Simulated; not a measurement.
# CuMo: structure types compared, part 2 of 3

Aim: relax 2 candidate structures of CuMo by the same steps and rank them by energy.

DFT PBE, scalar-relativistic, plane waves, PAW. Earlier steps stand in the parts before.

### Step 5. Checking the result

This run ends as converged. It gives a pressure of 195 GPa, far from the sound run.

The suspect setting: total_charge is 10. The typed charge changes the electron count, so this is no longer the system that was meant.

The way back: delete total_charge (the default then holds).

```tsv
run	ending	energy change	pressure (GPa)	gap (eV)	force (eV/Å)	cycles	time
step 3	converged	-	0.0	0.00	0.00	-	5.6 min
altered	converged	not comparable	194.8	0.00	0.00	17	58 s
```

A change of charge puts the total energy on another scale; the pressure goes from 0.0 to 194.8 GPa. A charged periodic cell is neutralised by a uniform background, so its energy and pressure also depend on the cell's size.

### Step 6. Candidate B: wurtzite type (P6_3mc, No. 186)

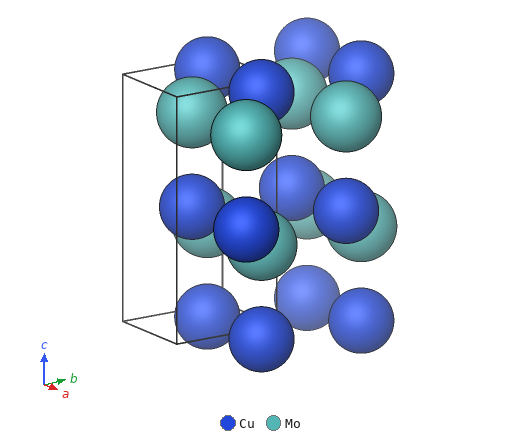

The start of candidate B, seen slightly off an axis (copper blue, molybdenum teal); 2×2×1 cells, with atoms on the faces drawn twice.

```cif
data_structure
_symmetry_space_group_name_H-M 'P6_3mc'
_symmetry_Int_Tables_number 186
_cell_length_a 3.5203
_cell_length_b 3.5203
_cell_length_c 5.6377
_cell_angle_alpha 90.000
_cell_angle_beta 90.000
_cell_angle_gamma 120.000
_cell_volume 60.51
loop_
_atom_site_label
_atom_site_type_symbol
_atom_site_symmetry_multiplicity
_atom_site_Wyckoff_symbol
_atom_site_fract_x
_atom_site_fract_y
_atom_site_fract_z
_atom_site_occupancy
Cu1 Cu 2 b 0.33333 0.66667 0.00000 1
Mo1 Mo 2 b 0.33333 0.66667 0.38210 1
```

### Step 7. Probe: one point at the start (candidate B)

Contents of input.yaml:

```yaml
crystal:
  lattice:
    - [3.5203317317, 0.0, 0.0]
    - [-1.7601658658, 3.0486967093, 0.0]
    - [0.0, 0.0, 5.6376898687]
  atoms:
    - { symbol: Cu, position: [0.3333333333, 0.6666666667, 0.0] }
    - { symbol: Cu, position: [0.6666666667, 0.3333333333, 0.5] }
    - { symbol: Mo, position: [0.3333333333, 0.6666666667, 0.3821] }
    - { symbol: Mo, position: [0.6666666667, 0.3333333333, 0.8821] }
basis:
  ecutwfc: 420
kpoints:
  mp_grid: { grid: [6, 6, 4] }
hamiltonian:
  xc: pbe
scf:
  occupations: { method: gaussian, width: 0.1 }
  lower_state_search: "off"
output:
  forces: true
  stress: true
  eigenvalues: true
```

On the command line:

```sh
$ dft run input.yaml --threads 1 --pin off --max-ram 2560MiB --backend cpu --events-out ev --progress --plain --runs-dir out
```

Output, shortened:

```text
Warning: RAYON_NUM_THREADS=1 ignored (pool sized by the plan → 1); use --threads N
[...]
Pseudopotentials: kind: paw
Pseudopotential: Cu, paw, valence charge 19, recommended cutoff 420 eV (normal), Cu.paw
Pseudopotential: Mo, paw, valence charge 14, recommended cutoff 420 eV (normal), Mo.paw
Functional definition: PBE
[...]
Crystal: 4 atoms, lattice volume = 60.506 Å³
[...]
--- Forces (eV/Å), atoms counted from 1 ---
  atom   1  Cu     0.00000000     0.00000000    -0.45619664
  atom   2  Cu    -0.00000000    -0.00000000    -0.45619664
  atom   3  Mo     0.00000000     0.00000000     0.45619360
  atom   4  Mo    -0.00000000    -0.00000000     0.45619360
[...]
--- Stress (GPa, compression-positive) ---
       58.472936      -0.000000       0.000000
       -0.000000      58.472936       0.000000
        0.000000      -0.000000      44.958851
  P = ⅓ Tr σ = 53.9682 GPa (539.682 kbar)
--- Band table (eV; the first three rows and the last of 21) ---
[...]
```

Wall time 5 s (1 thread of Arm Neoverse V1, shared host); peak memory 0.31 GiB.

The probe gives pressure 54.0 GPa, largest force 0.46 eV/Å, gap on this mesh none (metal). With stress or forces this large, a rough relaxation on a coarse mesh goes ahead of the careful one.

### Step 8. A loose first relaxation (candidate B)

Edit input.yaml of step 7 so:

```diff
@@ -23 +23,6 @@
   eigenvalues: true
+relax:
+  adjacent_minimum: "off"
+  f_tol: 0.04
+  max_steps: 70
+  cell: { stress_tol: 0.4 }
```

On the command line:

```sh
$ dft run input.yaml --threads 1 --pin off --max-ram 2560MiB --backend cpu --events-out ev --progress --plain --runs-dir out
```

Output:

```text
Warning: RAYON_NUM_THREADS=1 ignored (pool sized by the plan → 1); use --threads N
[... 9 set-up lines as earlier in the session ...]
Crystal: 4 atoms, lattice volume = 60.506 Å³
Basis set: ecut = 420 eV, 1165 PW (Γ), exchange–correlation on 48×48×80 points (8 copies of the dense FFT grid, shifted against one another)
Bands: 40, of which v1, the nominal top of the filled ones, is band 33 counted from 1 (32 counted from 0)
[... 1 set-up line as earlier in the session ...]
Space group: P63mc (ITA 186), of the structure as read, at distance tolerance 3.9e-5 Å
k-points: 21 of 144 (time reversal used)
[... 8 set-up lines as earlier in the session ...]
SCF iter   1: F=—  HF=-23152.229842 eV  |F-HF|=—  |Δ(HF+E_count)|=         —  Δρ=1.94e-2  dr2=1.61e-1  ethr=1.77e-3  ⟨swp⟩=5.7  Hψ=2978  notcnv=0
preconditioner: auto → Resta (q_TF=auto, 2.768 Å⁻¹)  ε∞=19.0  [insulator: Δε(μ)=0.155 eV  Ē_g=6.554 eV  σ=0.100 eV  W_gap=0.71  n_scr=22 (ndim 8)  ℏωp=27.8 eV  f_vac=0.000  D(μ)=2.40/eV (n_scr^D=22)  ε∞_Penn≈19.0]
SCF iter   2: F=—  HF=-23152.214399 eV  |F-HF|=—  |Δ(HF+E_count)|=   1.54e-2  Δρ=4.34e-3  dr2=1.06e-2  ethr=2.44e-4  ⟨swp⟩=2.1  Hψ=1341  notcnv=0  defer=33
SCF iter   3: F=—  HF=-23152.212030 eV  |F-HF|=—  |Δ(HF+E_count)|=   2.37e-3  Δρ=3.12e-3  dr2=5.00e-3  ethr=1.61e-5  ⟨swp⟩=2.7  Hψ=1481  notcnv=0  defer=33
SCF iter   4: F=—  HF=-23152.211393 eV  |F-HF|=—  |Δ(HF+E_count)|=   6.37e-4  Δρ=4.94e-4  dr2=9.72e-5  ethr=7.58e-6  ⟨swp⟩=2.2  Hψ=998  notcnv=0  defer=33
SCF iter   5: F=—  HF=-23152.211554 eV  |F-HF|=—  |Δ(HF+E_count)|=   1.61e-4  Δρ=1.43e-4  dr2=1.24e-5  ethr=1.47e-7  ⟨swp⟩=2.0  Hψ=1500  notcnv=0  defer=33
SCF iter   6: F=—  HF=-23152.211566 eV  |F-HF|=—  |Δ(HF+E_count)|=   1.16e-5  Δρ=4.81e-5  dr2=1.61e-6  ethr=1.87e-8  ⟨swp⟩=2.0  Hψ=1164  notcnv=0  defer=33
SCF iter   7: F=—  HF=-23152.211567 eV  |F-HF|=—  |Δ(HF+E_count)|=   6.93e-7  Δρ=1.33e-5  dr2=1.54e-7  ethr=2.45e-9  ⟨swp⟩=2.0  Hψ=1185  notcnv=0  defer=33
SCF iter   8: F=-23152.211567 eV  HF=-23152.211567 eV  |F-HF|=5.97e-10  |Δ(HF+E_count)|=   1.23e-8  Δρ=2.68e-6  dr2=4.11e-9  ethr=1.52e-10  ⟨swp⟩=8.0  Hψ=3052  notcnv=0
SCF 1 converged in 8 iterations: F = -23152.211567 eV  dr2 = 4.11e-9
relax step   1: F+E_penalty+E_count = -23152.21156659 eV  Δ(F+E_penalty+E_count) = +0.000e0 eV  max|allowed force component| = 4.562e-1 eV/Å  Δτ_max = 0.0000 Å  P = +53.968 GPa  Ω = 60.506 Å³  (8 SCF iters, dr2 threshold 1.00e-7 eV, accepted)
Crystal: 4 atoms, lattice volume = 68.612 Å³
Basis set: ecut = 420 eV, 1363 PW (Γ), exchange–correlation on 48×48×80 points (8 copies of the dense FFT grid, shifted against one another)
[... 2 set-up lines as earlier in the session ...]
iter 1 solved again at ethr=1.40e-3 eV; its pass at ethr=3.10e-3 eV (dr2=9.23e-1 eV) is discarded
SCF iter   1: F=—  HF=-23154.236986 eV  |F-HF|=—  |Δ(HF+E_count)|=         —  Δρ=4.04e-2  dr2=9.25e-1  ethr=1.40e-3  ⟨swp⟩=1.0  Hψ=4359  notcnv=0
preconditioner: auto → Kerker (q_TF=auto, 2.711 Å⁻¹)  [metal: Δε(μ)=0.083 eV  Ē_g=6.122 eV  σ=0.100 eV  W_gap=0.44  n_scr=22 (ndim 8)  ℏωp=26.1 eV  f_vac=0.002  D(μ)=4.10/eV (n_scr^D=36)]
SCF iter   2: F=—  HF=-23154.119776 eV  |F-HF|=—  |Δ(HF+E_count)|=   1.17e-1  Δρ=7.50e-3  dr2=4.49e-2  ethr=1.40e-3  ⟨swp⟩=2.0  Hψ=1264  notcnv=0
preconditioner: auto → Resta (q_TF=auto, 2.711 Å⁻¹)  ε∞=20.5  [insulator: Δε(μ)=0.106 eV  Ē_g=5.912 eV  σ=0.100 eV  W_gap=0.54  n_scr=22 (ndim 8)  ℏωp=26.1 eV  f_vac=0.001  D(μ)=3.30/eV (n_scr^D=34)  ε∞_Penn≈20.5]
SCF iter   3: F=—  HF=-23154.102469 eV  |F-HF|=—  |Δ(HF+E_count)|=   1.73e-2  Δρ=5.39e-3  dr2=2.36e-2  ethr=6.80e-5  ⟨swp⟩=2.0  Hψ=1453  notcnv=0  defer=3
SCF iter   4: F=—  HF=-23154.101188 eV  |F-HF|=—  |Δ(HF+E_count)|=   1.28e-3  Δρ=1.70e-3  dr2=9.43e-4  ethr=3.58e-5  ⟨swp⟩=2.0  Hψ=1054  notcnv=0  defer=3
SCF iter   5: F=—  HF=-23154.102307 eV  |F-HF|=—  |Δ(HF+E_count)|=   1.12e-3  Δρ=2.74e-4  dr2=6.30e-5  ethr=1.43e-6  ⟨swp⟩=2.0  Hψ=1501  notcnv=0  defer=3
SCF iter   6: F=—  HF=-23154.102299 eV  |F-HF|=—  |Δ(HF+E_count)|=   8.00e-6  Δρ=8.88e-5  dr2=7.22e-6  ethr=9.54e-8  ⟨swp⟩=2.0  Hψ=974  notcnv=0  defer=3
SCF iter   7: F=-23154.102299 eV  HF=-23154.102299 eV  |F-HF|=7.46e-8  |Δ(HF+E_count)|=   2.81e-7  Δρ=1.82e-5  dr2=2.27e-7  ethr=6.06e-10  ⟨swp⟩=7.5  Hψ=4176  notcnv=0
SCF 2 converged in 7 iterations: F = -23154.102299 eV  dr2 = 2.27e-7
relax step   2: F+E_penalty+E_count = -23154.10229911 eV  Δ(F+E_penalty+E_count) = -1.891e0 eV  max|allowed force component| = 4.273e-1 eV/Å  Δτ_max = 0.0130 Å  P = +21.008 GPa  Ω = 68.612 Å³  energy of the carried Pulay correction = -3.056e-3 eV  (7 SCF iters, dr2 threshold 4.00e-7 eV, accepted)
Crystal: 4 atoms, lattice volume = 74.133 Å³
Basis set: ecut = 420 eV, 1483 PW (Γ), exchange–correlation on 48×48×80 points (8 copies of the dense FFT grid, shifted against one another)
iter 1 solved again at ethr=7.25e-4 eV; its pass at ethr=3.10e-3 eV (dr2=4.78e-1 eV) is discarded
SCF iter   1: F=—  HF=-23154.901350 eV  |F-HF|=—  |Δ(HF+E_count)|=         —  Δρ=2.82e-2  dr2=4.75e-1  ethr=7.25e-4  ⟨swp⟩=1.0  Hψ=4486  notcnv=0
preconditioner: auto → Kerker (q_TF=auto, 2.676 Å⁻¹)  [metal: Δε(μ)=0.034 eV  Ē_g=5.533 eV  σ=0.100 eV  W_gap=0.19  n_scr=22 (ndim 8)  ℏωp=25.1 eV  f_vac=0.009  D(μ)=4.55/eV (n_scr^D=42)]
SCF iter   2: F=—  HF=-23154.833762 eV  |F-HF|=—  |Δ(HF+E_count)|=   6.76e-2  Δρ=8.58e-3  dr2=5.41e-2  ethr=7.20e-4  ⟨swp⟩=2.8  Hψ=1236  notcnv=0
SCF iter   3: F=—  HF=-23154.816740 eV  |F-HF|=—  |Δ(HF+E_count)|=   1.70e-2  Δρ=5.01e-3  dr2=1.86e-2  ethr=8.20e-5  ⟨swp⟩=2.0  Hψ=1281  notcnv=0
SCF iter   4: F=—  HF=-23154.814146 eV  |F-HF|=—  |Δ(HF+E_count)|=   2.59e-3  Δρ=1.62e-3  dr2=1.41e-3  ethr=2.82e-5  ⟨swp⟩=2.0  Hψ=1135  notcnv=0
SCF iter   5: F=—  HF=-23154.814330 eV  |F-HF|=—  |Δ(HF+E_count)|=   1.84e-4  Δρ=3.67e-4  dr2=1.07e-4  ethr=2.13e-6  ⟨swp⟩=2.0  Hψ=1147  notcnv=0
SCF iter   6: F=—  HF=-23154.814335 eV  |F-HF|=—  |Δ(HF+E_count)|=   4.99e-6  Δρ=9.34e-5  dr2=8.99e-6  ethr=1.63e-7  ⟨swp⟩=2.0  Hψ=1168  notcnv=0
SCF iter   7: F=—  HF=-23154.814336 eV  |F-HF|=—  |Δ(HF+E_count)|=   5.07e-7  Δρ=2.81e-5  dr2=8.34e-7  ethr=1.36e-8  ⟨swp⟩=2.0  Hψ=1214  notcnv=0
SCF iter   8: F=-23154.814336 eV  HF=-23154.814336 eV  |F-HF|=1.50e-8  |Δ(HF+E_count)|=   9.38e-8  Δρ=8.45e-6  dr2=7.96e-8  ethr=6.06e-10  ⟨swp⟩=8.2  Hψ=3708  notcnv=0
SCF 3 converged in 8 iterations: F = -23154.814336 eV  dr2 = 7.96e-8
relax step   3: F+E_penalty+E_count = -23154.81433595 eV  Δ(F+E_penalty+E_count) = -7.120e-1 eV  max|allowed force component| = 5.438e-1 eV/Å  Δτ_max = 0.0459 Å  P = +5.831 GPa  Ω = 74.133 Å³  energy of the carried Pulay correction = -4.928e-3 eV  (8 SCF iters, dr2 threshold 4.00e-7 eV, accepted)
[... from here on, the SCF cycles and remarks between the steps are left out ...]
relax step   4: F+E_penalty+E_count = -23155.28271134 eV  Δ(F+E_penalty+E_count) = -4.684e-1 eV  max|allowed force component| = 6.662e-1 eV/Å  Δτ_max = 0.0783 Å  P = -1.474 GPa  Ω = 75.996 Å³  energy of the carried Pulay correction = -5.526e-3 eV  (8 SCF iters, dr2 threshold 4.00e-7 eV, accepted)
relax step   5: F+E_penalty+E_count = -23155.60514036 eV  Δ(F+E_penalty+E_count) = -3.224e-1 eV  max|allowed force component| = 7.358e-1 eV/Å  Δτ_max = 0.0705 Å  P = -3.032 GPa  Ω = 74.992 Å³  energy of the carried Pulay correction = -5.206e-3 eV  (9 SCF iters, dr2 threshold 4.00e-7 eV, accepted)
relax step   6: F+E_penalty+E_count = -23155.78712207 eV  Δ(F+E_penalty+E_count) = -1.820e-1 eV  max|allowed force component| = 4.441e-1 eV/Å  Δτ_max = 0.0847 Å  P = -0.907 GPa  Ω = 72.741 Å³  energy of the carried Pulay correction = -4.471e-3 eV  (9 SCF iters, dr2 threshold 4.00e-7 eV, accepted)
relax step   7: F+E_penalty+E_count = -23155.84234401 eV  Δ(F+E_penalty+E_count) = -5.522e-2 eV  max|allowed force component| = 7.708e-3 eV/Å  Δτ_max = 0.0408 Å  P = +1.905 GPa  Ω = 71.534 Å³  energy of the carried Pulay correction = -4.066e-3 eV  (8 SCF iters, dr2 threshold 4.00e-7 eV, accepted)
relax step   8: F+E_penalty+E_count = -23155.84816257 eV  Δ(F+E_penalty+E_count) = -5.819e-3 eV  max|allowed force component| = 1.974e-4 eV/Å  Δτ_max = 0.0010 Å  P = -0.106 GPa  Ω = 72.374 Å³  energy of the carried Pulay correction = -4.348e-3 eV  (7 SCF iters, dr2 threshold 4.00e-7 eV, accepted)
relax step   9: F+E_penalty+E_count = -23155.96782073 eV  Δ(F+E_penalty+E_count) = -1.197e-1 eV  max|allowed force component| = 1.866e-4 eV/Å  Δτ_max = 0.0000 Å  P = +2.777 GPa  Ω = 72.374 Å³  stress off target by 3.97e0 GPa  SCF on the basis re-selected at this cell (its energy is not comparable with the rows above)  (9 SCF iters)
relax step  10: F+E_penalty+E_count = -23155.98930734 eV  Δ(F+E_penalty+E_count) = -2.149e-2 eV  max|allowed force component| = 2.174e-3 eV/Å  Δτ_max = 0.0002 Å  P = +0.574 GPa  Ω = 73.679 Å³  energy of the carried Pulay correction = -4.469e-4 eV  (6 SCF iters, dr2 threshold 4.00e-7 eV, accepted)
relax step  11: F+E_penalty+E_count = -23155.99042071 eV  Δ(F+E_penalty+E_count) = -1.113e-3 eV  max|allowed force component| = 2.585e-4 eV/Å  Δτ_max = 0.0003 Å  P = +0.058 GPa  Ω = 74.014 Å³  energy of the carried Pulay correction = -5.770e-4 eV  (5 SCF iters, dr2 threshold 4.00e-7 eV, accepted)
iter 1 solved again at ethr=1.41e-7 eV; its pass at ethr=3.10e-3 eV (dr2=9.34e-5 eV) is discarded
SCF iter   1: F=—  HF=-23155.990289 eV  |F-HF|=—  |Δ(HF+E_count)|=         —  Δρ=2.96e-4  dr2=1.82e-6  ethr=1.41e-7  ⟨swp⟩=3.3  Hψ=5121  notcnv=0
preconditioner: auto → LDOS  [metal: Δε(μ)=0.022 eV  Ē_g=5.036 eV  σ=0.100 eV  W_gap=0.13  n_scr=22 (ndim 8)  ℏωp=25.2 eV  f_vac=0.036  D(μ)=6.64/eV (n_scr^D=84)  β→1.0]
SCF iter   2: F=—  HF=-23155.990880 eV  |F-HF|=—  |Δ(HF+E_count)|=   5.90e-4  Δρ=1.73e-5  dr2=1.15e-7  ethr=2.76e-9  ⟨swp⟩=2.0  Hψ=1172  notcnv=0
SCF iter   3: F=—  HF=-23155.990880 eV  |F-HF|=—  |Δ(HF+E_count)|=   2.58e-9  Δρ=1.36e-5  dr2=7.61e-8  ethr=1.75e-10  ⟨swp⟩=2.0  Hψ=1368  notcnv=0
SCF iter   4: F=—  HF=-23155.990880 eV  |F-HF|=—  |Δ(HF+E_count)|=   1.37e-8  Δρ=4.47e-6  dr2=9.32e-9  ethr=1.15e-10  ⟨swp⟩=2.1  Hψ=1174  notcnv=0
SCF iter   5: F=-23155.990880 eV  HF=-23155.990880 eV  |F-HF|=1.53e-10  |Δ(HF+E_count)|=   2.11e-9  Δρ=1.22e-6  dr2=7.08e-10  ethr=3.88e-12  ⟨swp⟩=4.1  Hψ=2835  notcnv=0
SCF 12 converged in 5 iterations: F = -23155.990880 eV  dr2 = 7.08e-10
relax step  12: F+E_penalty+E_count = -23155.99087959 eV  Δ(F+E_penalty+E_count) = -4.589e-4 eV  max|allowed force component| = 2.466e-4 eV/Å  Δτ_max = 0.0000 Å  P = +0.040 GPa  Ω = 74.014 Å³  stress off target by 9.93e-2 GPa  SCF on the basis re-selected at this cell (its energy is not comparable with the rows above)  (5 SCF iters)
basis re-selected at this cell: Δ(F+E_penalty+E_count) = -4.589e-4 eV, ΔP = -0.019 GPa vs the last step (what re-selecting the basis moved, of the pressure what is left beyond the Pulay correction that the steps carried, after the strain that the cell walked since its last selection, with what the two solves' SCF thresholds leave and, on support functions, any second-order correction that the steps lacked; it is no measure of the basis error at this ecutwfc). This SCF's stress stands 9.93e-2 GPa from its target on what of the cell is left free (relax.cell.stress_tol is 4.00e-1 GPa) and its largest allowed force component is 2.47e-4 eV/Å (relax.f_tol is 4.00e-2 eV/Å): within both
SCF converged after 5 iterations
Free energy (F): -23155.990880 eV
Harris-Foulkes:  -23155.990880 eV  (|F-HF|=1.53e-10)
Internal energy: -23155.957698 eV  (E = F + TS)
E sigma→0 (E₀):  -23155.974289 eV
Entropy (-TS):   -0.033182 eV (-8.295 meV/atom)
Fermi energy:    12.943514 eV
--- Per-component energies (eV) ---
  E_band       = -1217.807547
  E_kinetic    = 1473.822752
  E_local      = -12744.670031  (includes V_loc(G=0)·N_el)
  E_nonlocal   = 1046.091157
  E_hartree    = 5423.421403
  E_xc         = -542.652802
  E_vxc        = -684.429309  (∫ρ·V_xc dr)
  E_paw        = -9708.854343  (= ΣΔE_a)
  E_vpaw       = -1155.467106  (= ΣTr[D̂ρ^β])
  E_aug_tail   = 0.000619  (compensation charges beyond the density's cutoff)
  E_ewald      = -8103.116452
  E_smearing   = -0.033182  (= −TS)
  E_closure    = -0.000000  (closes the sum)
  Σ components = -23155.990880   (vs F -23155.990880, Δ=0.00e0)
--- Forces (eV/Å), atoms counted from 1 ---
  atom   1  Cu     0.00000000    -0.00000000     0.00024650
  atom   2  Cu    -0.00000000     0.00000000     0.00024650
  atom   3  Mo    -0.00000000     0.00000000    -0.00024660
  atom   4  Mo     0.00000000    -0.00000000    -0.00024660
  max |Σ_I F_I| component: 2.13e-7 eV/Å
--- Stress (GPa, compression-positive) ---
        0.099334       0.000000       0.000000
       -0.000000       0.099334       0.000000
        0.000000       0.000000      -0.079571
  P = ⅓ Tr σ = 0.0397 GPa (0.397 kbar)
--- Band table (eV; the first three rows and the last of 21) ---
  k-point 0: bands = ["-100.5880", "-100.5879", "-57.9662", "-57.9662", "-57.9655", "-57.9655", "-57.8640", "-57.8622", "-47.9994", "-47.9818", "-22.1114", "-22.1114", "-22.0885", "-22.0605", "-22.0605", "-21.9511", "6.4204", "8.3575", "8.5747", "8.5747", "9.0072", "9.1464", "9.3164", "9.3164", "9.3205", "9.3205", "9.5905", "9.5905", "11.6756", "11.6756", "11.9456", "11.9456", "13.2423", "13.3399", "13.3399", "13.9394", "13.9394", "14.7848", "18.9361", "20.0633"]
  k-point 1: bands = ["-100.5880", "-100.5879", "-57.9661", "-57.9661", "-57.9656", "-57.9656", "-57.8638", "-57.8626", "-47.9963", "-47.9839", "-22.1041", "-22.1041", "-22.0731", "-22.0681", "-22.0681", "-21.9761", "6.9113", "8.5828", "8.7662", "8.7662", "8.8091", "9.2857", "9.2857", "9.3457", "9.3457", "9.4721", "9.5925", "9.5925", "11.5004", "11.5004", "11.5918", "11.5918", "12.0847", "13.5318", "13.5318", "13.7903", "14.0077", "14.0077", "20.6475", "20.6475"]
  k-point 2: bands = ["-100.5879", "-100.5879", "-57.9659", "-57.9659", "-57.9659", "-57.9659", "-57.8633", "-57.8633", "-47.9897", "-47.9897", "-22.0862", "-22.0862", "-22.0862", "-22.0862", "-22.0293", "-22.0293", "8.0159", "8.0159", "9.1403", "9.1403", "9.1403", "9.1403", "9.2864", "9.2864", "9.4532", "9.4532", "9.4532", "9.4532", "11.3075", "11.3075", "11.3075", "11.3075", "12.0100", "12.0100", "13.8670", "13.8670", "13.8670", "13.8670", "21.5162", "21.5162"]
  k-point 20: bands = ["-100.5879", "-100.5879", "-57.9666", "-57.9666", "-57.9660", "-57.9660", "-57.8633", "-57.8633", "-47.9871", "-47.9871", "-22.1313", "-22.1313", "-22.0926", "-22.0926", "-21.9963", "-21.9963", "8.5318", "8.5318", "8.9310", "8.9310", "9.0918", "9.0918", "9.1538", "9.1538", "9.2741", "9.2741", "10.4916", "10.4916", "10.5636", "10.5636", "12.3286", "12.3286", "12.6886", "12.6886", "13.8744", "13.8744", "15.1293", "15.1293", "16.0204", "16.0204"]
--- Relaxed structure (10 steps of the walk, 10 accepted, 2 SCFs on fresh bases) ---
  F+E_penalty+E_count = -23155.99087959 eV   max|allowed force component| = 2.466e-4 eV/Å   (the final SCF, on the basis selected at the relaxed cell)
  cell:  # Å, volume = 74.0139 Å³
    - [4.149655848161142, -3.402830878833932e-11, 1.1117388878213753e-33]
    - [-2.0748279240511023, 3.5937073814872242, -7.0006425091579256e-34]
    - [1.091244304309298e-33, -2.632862931194934e-34, 4.9631615818380785]
  atoms:
    - { symbol: Cu, position: [0.3333333333333333, 0.6666666666666665, -0.058954886336269795] }
    - { symbol: Cu, position: [0.6666666666666667, 0.33333333333333326, 0.4410451136637303] }
    - { symbol: Mo, position: [0.3333333333333333, 0.6666666666666665, 0.44105488633626977] }
    - { symbol: Mo, position: [0.6666666666666667, 0.33333333333333326, 0.9410548863362698] }
```

It took 81 s on 1 thread of Arm Neoverse V1, shared host; peak memory 0.35 GiB.

The steps of the relaxation:

```
step  E - E(step 1) (eV/cell)  largest force component (eV/Å)  pressure (GPa)  volume (Å³)
   1                   0.0000                          0.4562           53.97        60.51
   2                  -1.8907                          0.4273           21.01        68.61
   3                  -2.6028                          0.5438            5.83        74.13
   4                  -3.0711                          0.6662           -1.47        76.00
   5                  -3.3936                          0.7358           -3.03        74.99
   6                  -3.5756                          0.4441           -0.91        72.74
   7                  -3.6308                          0.0077            1.90        71.53
   8                  -3.6366                          0.0002           -0.11        72.37
   9                  -3.7563                          0.0002            2.78        72.37
  10                  -3.7777                          0.0022            0.57        73.68
  11                  -3.7789                          0.0003            0.06        74.01
  12                  -3.7793                          0.0002            0.04        74.01
```

Step 1 is the start. Steps 9, 12 each repeat the geometry before them on a plane-wave basis chosen anew, so the energy can jump there without any move.

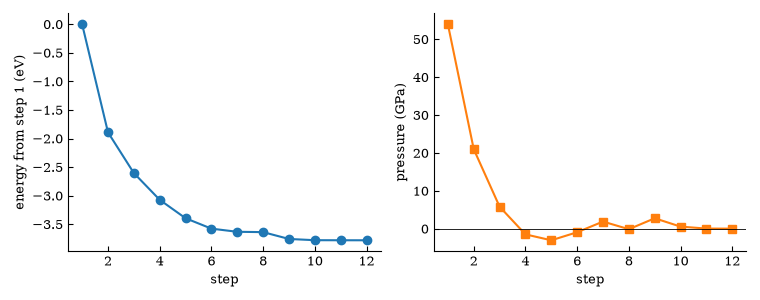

Energy and pressure along the relaxation.

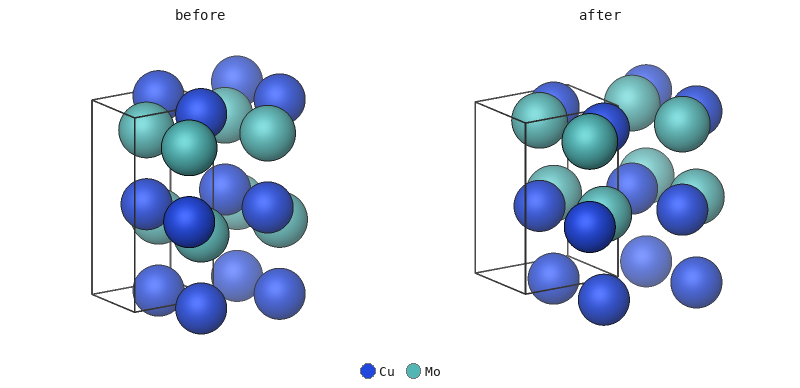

Before and after, at one scale.

|  | before | after | change |
| --- | --- | --- | --- |
| a (Å) | 3.520 | 4.150 | +17.9 % |
| b (Å) | 3.520 | 4.150 | +17.9 % |
| c (Å) | 5.638 | 4.963 | -12.0 % |
| volume (Å³/atom) | 15.13 | 18.50 | +22.3 % |
| shortest distance (Å) | 2.138 | 2.396 | +12.0 % |
| space group (0.01 Å) | P6_3mc | P6_3/mmc | changed |

[end of part 2 of 3]
